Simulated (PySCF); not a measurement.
**Calculation, with input and output: C₂H₂F₂**

System: C₂H₂F₂.
Method: PBE0-D3(BJ)/def2-TZVP geometry optimisation, gas phase (PySCF 2.14.0).

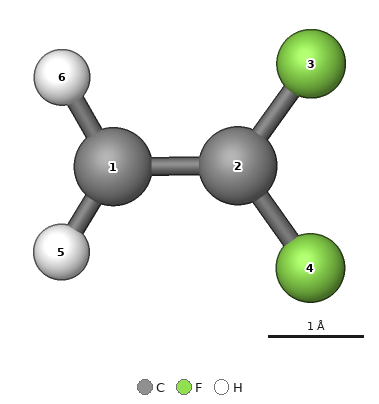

Fig. 1: The structure as given in the input (ball-and-stick view, seen on its broad side; atoms are numbered from 1 in the order of the input).

**The input**
```
{"job": {"xc": "PBE0", "basis": "def2-TZVP", "d3": "d3bj", "grid": 2, "kind": "geom"}, "charge": 0, "multiplicity": 1}
C      1.448000    -0.177740    -0.109800
C      0.149510    -0.017800    -0.011360
F     -0.752680    -0.988900     0.067700
F     -0.465780     1.153900     0.024550
H      2.104310     0.648200    -0.167530
H      1.858740    -1.184860    -0.132510
```

The first line tells a small driver script what to run in PySCF; the rest is the geometry in Å.

**The program's output**
```
step   0  E = -276.90639187  max force = 0.023412
step   1  E = -276.90700103  max force = 0.005527
step   2  E = -276.90704009  max force = 0.004331
step   3  E = -276.90718500  max force = 0.000902
step   4  E = -276.90718713  max force = 0.000477
step   5  E = -276.90718896  max force = 0.000079
optimisation converged
```

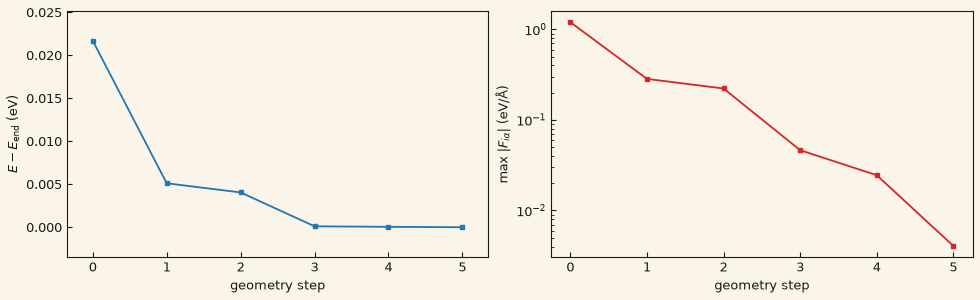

Fig. 2: Progress of the relaxation, step by step (steps are counted from 0).

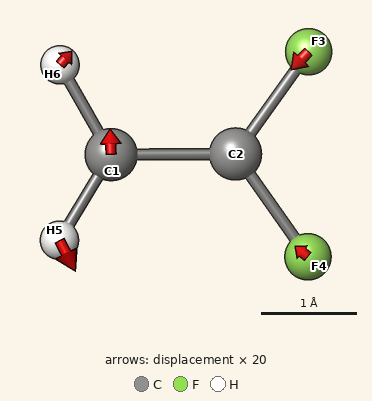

Fig. 3: The starting structure with the displacements as red arrows, magnified 20 times (ball-and-stick view, seen on its broad side). The two geometries are laid on each other by the best rigid fit. Over 5 geometry steps the energy falls by 0.022 eV. Largest force component: 1.2 eV/Å at the start, 0.0041 eV/Å at the end. The atom that moves furthest after the best rigid fit is H5 (0.019 Å). Largest moves by element: H 0.019 Å, C 0.014 Å, F 0.014 Å. Among the contacts that change: C1–H5 1.057 → 1.078 Å, C2–F3 1.328 → 1.313 Å, C2–F4 1.324 → 1.313 Å, C1–H6 1.088 → 1.079 Å. (Atoms are counted from 1 in the order of the input.)

**Key numbers**

- outcome: converged
- total energy: −276.907189 hartree
- dipole moment: 1.15 D
- point group: C2v
- hardware: 4 threads of Intel Xeon @ 2.50GHz (Skylake/Cascade Lake), 64 GiB of memory available, shared host
- wall time: 23 s (CPU time 80 s)
- peak memory: 0.52 GiB
